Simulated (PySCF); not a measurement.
Consider RaS.

```tsv
atom	x (Å)	y (Å)	z (Å)
Ra	0.0000	0.0000	-0.3239
S	0.0000	0.0000	2.2901
```

Level of theory: PySCF, PBE0/cc-pVTZ-DK/X2C, spin-free X2C-1e, Gaussian nucleus, at a bond length of 2.614 Å.

Question: Predict the electron density and electron localisation function between the atoms.

Answer: Ra–S (2.61 Å): ρ at the midpoint is about 0.49 e/Å³; the ELF peaks at about 0.80 in the valence shell of S, 0.8 Å from its nucleus, and is about 0.30 at the midpoint.

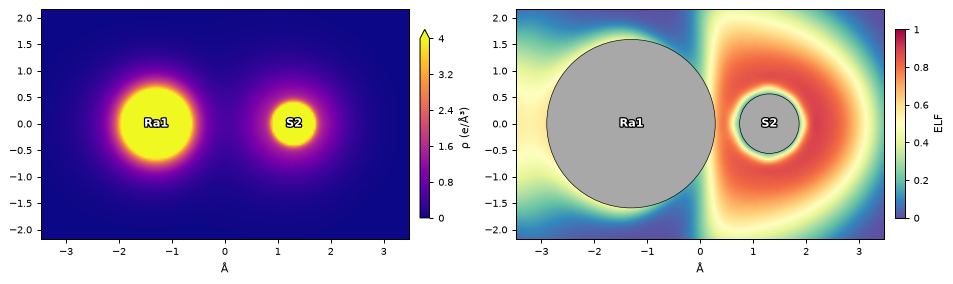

Computed electron density and electron localisation function on a plane that holds the molecular axis, in this order. Grey discs cover the atomic cores in the ELF map. 
